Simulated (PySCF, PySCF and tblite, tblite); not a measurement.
# C7H13+: a path driven as a shift of bonds, and NMR exchange

How fast is a shift of bonds in C7H13+ (`C[C+]1CCCCC1`), and when do the exchanging lines merge?

Programs: PySCF 2.14.0 with density-fitted response routines of our own, and tblite 0.8.0. All values are computed, except where a source is named. Atoms count from 0 throughout.

## 1. The molecule as given

20 atoms, charge 1, multiplicity 1; geometry from: force field or distance geometry start.

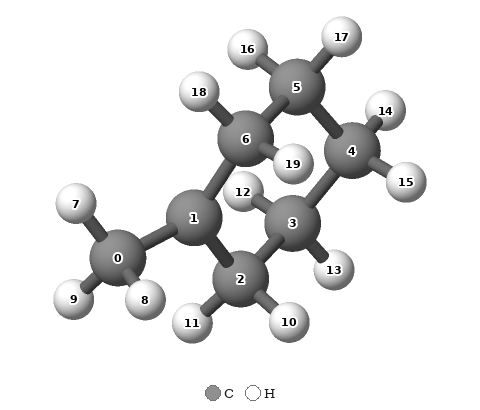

The starting geometry (carbon grey, hydrogen white), atoms numbered.

## 2. GFN2-xTB relaxation, start minimum

What the job is given:

```
{"job": {"xc": "GFN2-xTB", "basis": "xTB", "kind": "relax"}, "charge": 1, "multiplicity": 1}
C      2.495600     0.130200    -0.113100
C      0.994300     0.085100    -0.002600
C      0.365900    -1.227800     0.382500
C     -1.063000    -1.023700     0.902600
C     -1.904500    -0.150400    -0.001100
C     -1.237700     1.204900    -0.231700
C      0.183400     1.062900    -0.789000
H      2.848900     1.172200    -0.080000
H      2.816100    -0.325000    -1.051800
H      2.958100    -0.402900     0.720200
H      0.330100    -1.873200    -0.507600
H      0.950900    -1.741000     1.142000
H     -1.024500    -0.574400     1.919000
H     -1.541500    -2.008500     1.026800
H     -2.899700     0.008100     0.432400
H     -2.051000    -0.650000    -0.960300
H     -1.195600     1.753500     0.726500
H     -1.837800     1.803700    -0.916300
H      0.666000     2.046100    -0.781100
H      0.140800     0.721100    -1.820500
```

Run with:

```console
> OMP_NUM_THREADS=1 python ens_run.py task.json out
```

One launch serves the whole session.

Standard output:

```text
step      E/eV     max force
  0    -575.71321    3.106
  1    -575.93986    1.726
  2    -576.02579    0.548
  3    -576.04773    0.237
  4    -576.05493    0.197
  5    -576.05955    0.186
  6    -576.06737    0.233
  7    -576.07214    0.169
  8    -576.07414    0.077
  9    -576.07503    0.083
 10    -576.07593    0.085
 11    -576.07679    0.083
 12    -576.07745    0.051
 13    -576.07793    0.051
 14    -576.07844    0.065
 15    -576.07902    0.070
 16    -576.07950    0.047
 17    -576.07977    0.038
 18    -576.07996    0.034
 19    -576.08015    0.037
 20    -576.08033    0.032
 21    -576.08045    0.020
 22    -576.08051    0.017
 23    -576.08057    0.019
 24    -576.08065    0.024
 25    -576.08074    0.025
 26    -576.08080    0.017
 27    -576.08085    0.015
 28    -576.08090    0.019
 29    -576.08095    0.018
 30    -576.08102    0.018
 31    -576.08108    0.015
 32    -576.08112    0.014
 33    -576.08115    0.014
 34    -576.08119    0.011
 35    -576.08122    0.011
 36    -576.08125    0.014
 37    -576.08129    0.019
 38    -576.08133    0.018
 39    -576.08137    0.012
 40    -576.08139    0.011
 41    -576.08141    0.011
 42    -576.08144    0.017
 43    -576.08148    0.021
 44    -576.08154    0.019
 45    -576.08161    0.023
 46    -576.08169    0.025
 47    -576.08179    0.027
 48    -576.08196    0.034
 49    -576.08225    0.047
 50    -576.08269    0.066
 51    -576.08330    0.083
 52    -576.08431    0.091
 53    -576.08627    0.143
 54    -576.09006    0.236
 55    -576.09629    0.313
 56    -576.08001    0.531
 57    -576.08552    0.604
 58    -576.10886    0.348
 59    -576.11882    0.206
 60    -576.12591    0.172
 61    -576.13318    0.288
 62    -576.14289    0.151
 63    -576.14685    0.116
 64    -576.15388    0.145
 65    -576.15701    0.143
 66    -576.16137    0.114
 67    -576.16313    0.106
 68    -576.16482    0.122
 69    -576.16704    0.086
 70    -576.16891    0.105
 71    -576.17008    0.062
 72    -576.17057    0.052
 73    -576.17091    0.046
 74    -576.17132    0.054
 75    -576.17181    0.046
 76    -576.17205    0.032
 77    -576.17220    0.026
 78    -576.17231    0.021
 79    -576.17241    0.020
 80    -576.17247    0.017
 81    -576.17252    0.015
 82    -576.17254    0.012
 83    -576.17255    0.006
 84    -576.17256    0.005
 85    -576.17256    0.005
 86    -576.17256    0.005
 87    -576.17257    0.004
 88    -576.17257    0.004
 89    -576.17257    0.004
 90    -576.17258    0.005
 91    -576.17258    0.006
 92    -576.17259    0.006
 93    -576.17260    0.008
 94    -576.17261    0.008
 95    -576.17263    0.008
 96    -576.17264    0.012
 97    -576.17266    0.014
 98    -576.17268    0.011
 99    -576.17271    0.013
100    -576.17273    0.011
101    -576.17274    0.008
102    -576.17275    0.005
103    -576.17276    0.005
104    -576.17276    0.005
105    -576.17276    0.005
106    -576.17276    0.004
107    -576.17277    0.004
108    -576.17277    0.004
109    -576.17277    0.004
110    -576.17278    0.004
111    -576.17278    0.004
112    -576.17278    0.002
```

Gain 0.460 eV; displacement 0.56 Å root mean square.

## 3. Relaxed scan, to the middle

What the job is given:

```
{"job": {"xc": "GFN2-xTB", "basis": "xTB", "coordinate": [["d", [10, 2], 1], ["d", [10, 1], -1]], "kind": "drive"}, "charge": 1, "multiplicity": 1}
C      2.157649     0.334284     0.337597
C      0.955844    -0.101642    -0.343706
C      0.350988    -1.385957    -0.048173
C     -0.857443    -1.014868     0.887782
C     -1.778697    -0.045591     0.173286
C     -1.026939     1.203662    -0.242741
C      0.185256     0.811453    -1.165349
H      2.218340     1.416065     0.452852
H      2.998831     0.053864    -0.312028
H      2.328647    -0.183959     1.280954
H     -0.069233    -1.869207    -0.930021
H      1.014017    -2.068192     0.481308
H     -0.476041    -0.575732     1.810237
H     -1.367933    -1.944498     1.136338
H     -2.587392     0.238027     0.851126
H     -2.230929    -0.523666    -0.696998
H     -0.654678     1.739117     0.631295
H     -1.659959     1.880281    -0.815535
H      0.728454     1.713952    -1.440781
H     -0.233932     0.333285    -2.050480
```

Standard output:

```text
point  coordinate     E/eV
  0     -0.911     -576.11222
  1     -0.721     -576.01928
  2     -0.560     -575.95027
  3     -0.387     -575.80308
  4     -0.207     -575.66589
  5     -0.022     -575.56342
```

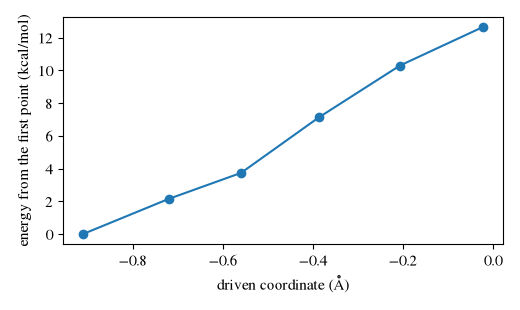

Energy along the scan.

## 4. Relaxed scan, from the middle, back

What the job is given:

```
{"job": {"xc": "GFN2-xTB", "basis": "xTB", "coordinate": [["d", [10, 2], 1], ["d", [10, 1], -1]], "kind": "drive"}, "charge": 1, "multiplicity": 1}
C      2.450210     0.051442    -0.208483
C      0.969371    -0.078280    -0.151019
C      0.345071    -1.002974     0.717732
C     -1.113009    -0.997617     1.008126
C     -1.904349    -0.188908    -0.015729
C     -1.225778     1.155795    -0.253898
C      0.164102     0.962696    -0.862466
H      2.745059     0.825343     0.503296
H      2.783853     0.376060    -1.191877
H      2.970406    -0.862214     0.067289
H      0.604747    -1.279372    -0.507875
H      0.967500    -1.624878     1.354950
H     -1.220765    -0.556815     2.005433
H     -1.493682    -2.018487     1.086415
H     -2.917768    -0.035709     0.350938
H     -1.975658    -0.742293    -0.954454
H     -1.134205     1.689091     0.692913
H     -1.828496     1.768000    -0.922395
H      0.721365     1.901316    -0.841378
H      0.073945     0.690408    -1.918038
```

Standard output:

```text
point  coordinate     E/eV
  0     -0.181     -575.64902
  1     -0.314     -575.74499
  2     -0.445     -575.85286
  3     -0.571     -575.95944
  4     -0.690     -576.05059
  5     -0.803     -576.11345
  6     -0.910     -576.13831
  7     -1.014     -576.12692
```

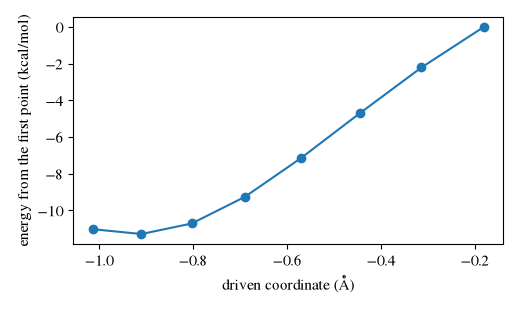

Energy along the scan.

## 5. Relaxed scan, from the middle, on

job is that of step 4.

Standard output:

```text
point  coordinate     E/eV
  0      0.094     -575.52114
  1      0.236     -575.49059
  2      0.375     -575.48292
  3      0.513     -575.49444
  4      0.644     -575.51015
  5      0.768     -575.51406
  6      0.886     -575.49292
  7      0.999     -575.43484
```

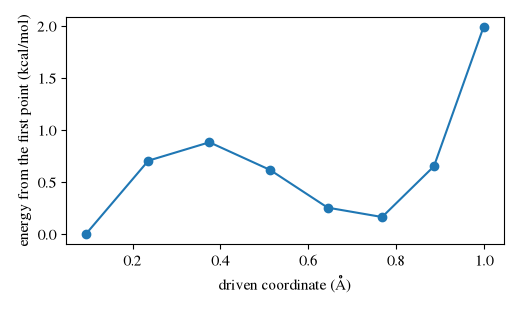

Energy along the scan.

## 6. Nudged elastic band, leg 1

What the job is given:

```
{"job": {"xc": "GFN2-xTB", "basis": "xTB", "kind": "neb"}, "charge": 1, "multiplicity": 1}
C      2.437356     0.112424    -0.184356
C      0.988164    -0.008152    -0.170316
C      0.372777    -1.157350     0.471526
C     -1.057943    -0.955937     0.985985
C     -1.897700    -0.171449    -0.011836
C     -1.249525     1.177876    -0.286650
C      0.179689     1.011027    -0.817599
H      2.716381     0.670919     0.719548
H      2.810324     0.696696    -1.024564
H      2.947485    -0.847287    -0.111761
H      0.338168    -1.922499    -0.322143
H      1.026525    -1.584808     1.238043
H     -1.012492    -0.415679     1.933035
H     -1.509229    -1.926887     1.184468
H     -2.896979    -0.018752     0.394365
H     -2.005253    -0.734812    -0.940110
H     -1.210208     1.761009     0.634922
H     -1.837419     1.744430    -1.007386
H      0.709820     1.966970    -0.871238
H      0.109988     0.673800    -1.865447
```

Standard output:

```text
image   E - E0 / eV
  0       0.0000
  1       0.0078
  2       0.1383
  3       0.4776
  4       0.6638
  5       0.6319
  6       0.6295
```

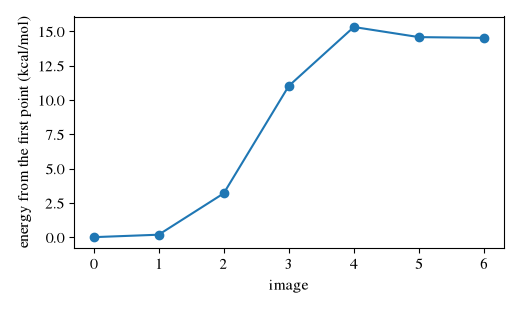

Energy along the band.

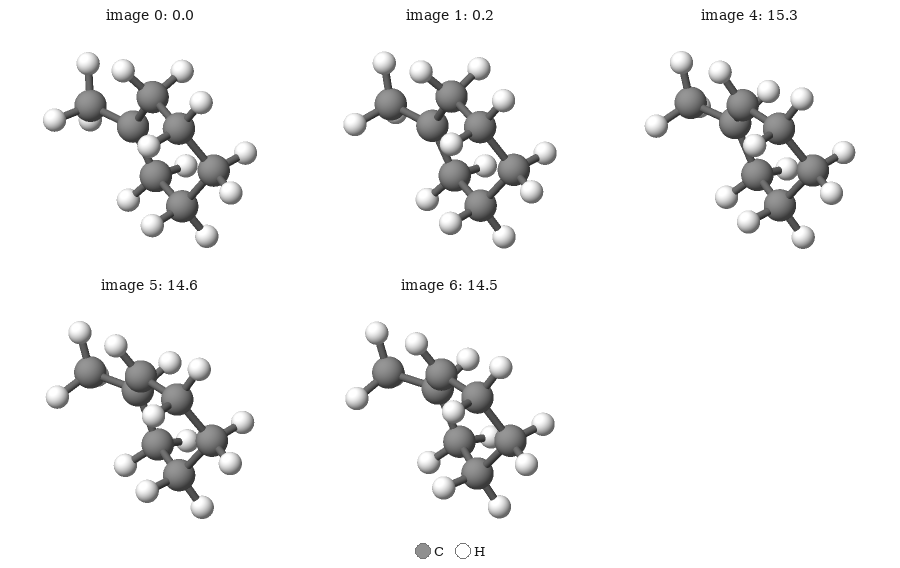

Images along the band, with energies in kcal/mol.

## 7. Saddle search, leg 1

What the job is given:

```
{"job": {"xc": "GFN2-xTB", "basis": "xTB", "kind": "saddle"}, "charge": 1, "multiplicity": 1}
C      2.451025     0.023061    -0.201678
C      0.953496    -0.140662    -0.189120
C      0.330080    -0.957699     0.788524
C     -1.112036    -0.994817     1.017756
C     -1.907282    -0.190569    -0.005235
C     -1.224543     1.151237    -0.249054
C      0.158437     0.956202    -0.870168
H      2.728455     0.834432     0.469777
H      2.797970     0.291292    -1.196812
H      2.968851    -0.875026     0.124940
H      0.692574    -1.179284    -0.686799
H      0.955024    -1.592882     1.409522
H     -1.254520    -0.578054     2.026008
H     -1.469622    -2.025821     1.096740
H     -2.922482    -0.036605     0.357402
H     -1.976448    -0.747631    -0.941843
H     -1.127717     1.681859     0.698827
H     -1.830982     1.766143    -0.911411
H      0.728469     1.883900    -0.803047
H      0.061251     0.730926    -1.934331
```

Standard output:

```text
step      E/eV     max force
  0    -575.48278   0.0266
  1    -575.48411   0.0944
  2    -575.48397   0.0234
  3    -575.48429   0.0629
  4    -575.48431   0.0181
  5    -575.48443   0.0188
  6    -575.48445   0.0000
lowest wavenumbers (cm-1): -479.7 98.5 193.5 235.7 301.2 327.3
```

Point group C1; 1 imaginary mode, 480i cm⁻¹, carried by H10, C1, C2. Steps downhill from it reached both ends.

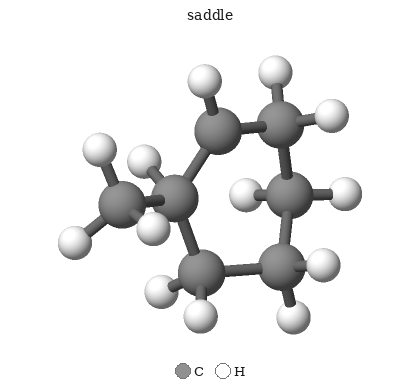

The saddle point.

## 8. DFT refinement, start: PBE0-D3(BJ)/def2-SVP

What the job is given:

```
{"job": {"xc": "PBE0", "basis": "def2-SVP", "kind": "refine"}, "charge": 1, "multiplicity": 1}
C      2.437356     0.112424    -0.184356
C      0.988164    -0.008152    -0.170316
C      0.372777    -1.157350     0.471526
C     -1.057943    -0.955937     0.985985
C     -1.897700    -0.171449    -0.011836
C     -1.249525     1.177876    -0.286650
C      0.179689     1.011027    -0.817599
H      2.716381     0.670919     0.719548
H      2.810324     0.696696    -1.024564
H      2.947485    -0.847287    -0.111761
H      0.338168    -1.922499    -0.322143
H      1.026525    -1.584808     1.238043
H     -1.012492    -0.415679     1.933035
H     -1.509229    -1.926887     1.184468
H     -2.896979    -0.018752     0.394365
H     -2.005253    -0.734812    -0.940110
H     -1.210208     1.761009     0.634922
H     -1.837419     1.744430    -1.007386
H      0.709820     1.966970    -0.871238
H      0.109988     0.673800    -1.865447
```

Standard output:

```text
step      E/eV     max force
  0     -7449.88667   0.8959
  1     -7449.96422   0.2026
  2     -7449.96626   0.0256
  3     -7449.96617   0.0451
  4     -7449.96645   0.0100
```

Wall time 78 s (1 thread of AMD EPYC 7B13, shared host); peak memory 0.66 GiB.

Gain 0.080 eV; displacement 0.04 Å root mean square.

DFT refinement, saddle of leg 1: PBE0-D3(BJ)/def2-SVP:

What the job is given:

```
{"job": {"xc": "PBE0", "basis": "def2-SVP", "kind": "refine"}, "charge": 1, "multiplicity": 1}
C      2.447722     0.033043    -0.190307
C      0.952422    -0.144694    -0.198115
C      0.327187    -0.965084     0.776758
C     -1.113639    -1.005265     1.007254
C     -1.909725    -0.182180     0.000103
C     -1.215329     1.154602    -0.238441
C      0.154991     0.948799    -0.882834
H      2.700347     0.890528     0.431725
H      2.817475     0.238588    -1.192209
H      2.965491    -0.836490     0.206295
H      0.703947    -1.185925    -0.696696
H      0.954249    -1.599048     1.396603
H     -1.248245    -0.604538     2.023436
H     -1.474691    -2.036591     1.070653
H     -2.919739    -0.021472     0.372921
H     -1.991560    -0.729524    -0.941286
H     -1.094084     1.672071     0.714267
H     -1.825303     1.784904    -0.882682
H      0.729813     1.874468    -0.834325
H      0.038670     0.713808    -1.943121
```

Standard output:

```text
step      E/eV     max force
  0     -7449.37635   1.0857
  1     -7449.40423   0.4671
  2     -7449.40312   0.3776
  3     -7449.39076   0.2603
  4     -7449.36422   0.3539
  5     -7449.37404   0.3024
  6     -7449.35836   0.2959
  7     -7449.33014   0.3587
  8     -7449.33886   0.2531
  9     -7449.29596   0.4641
 10     -7449.34620   0.2108
 11     -7449.35486   0.1691
 12     -7449.34826   0.2583
 13     -7449.34667   0.1896
 14     -7449.33835   0.3166
 15     -7449.34648   0.1021
 16     -7449.33988   0.1406
 17     -7449.33344   0.1612
 18     -7449.32910   0.2122
 19     -7449.32858   0.2447
 20     -7449.32678   0.2538
 21     -7449.31978   0.2585
 22     -7449.30877   0.2773
 23     -7449.30145   0.2738
 24     -7449.30981   0.2643
```

Wall time 6.4 min (1 thread of AMD EPYC 7B13, shared host); peak memory 0.8 GiB.

Diagnosis: The run ended before it met its thresholds. Numbers from the part that failed are no properties of the molecule.

(Continued in part 2 of 3.)
